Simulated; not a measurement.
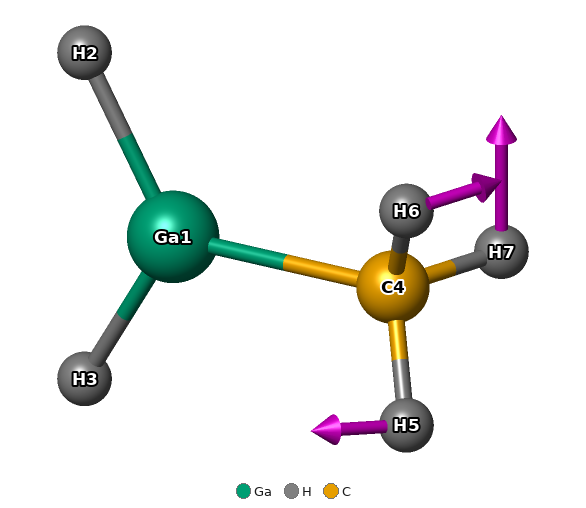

The arrows show one normal mode. Harmonic vibrations computed with RKS PBE0-D4/def2-TZVP at a stationary point of the same level.

### What kind of motion is it?

Mostly H–C–H bending.

### At what wavenumber does it lie?

1442 cm⁻¹; it is mode 9 of 15 counted from the lowest.

Run time: the PBE0-D4/def2-TZVP vibrational analysis behind this (7 atoms in its input) took 21 s on 4 threads of Arm Neoverse V2. The host was shared, so the time is rough. The program was a development build.
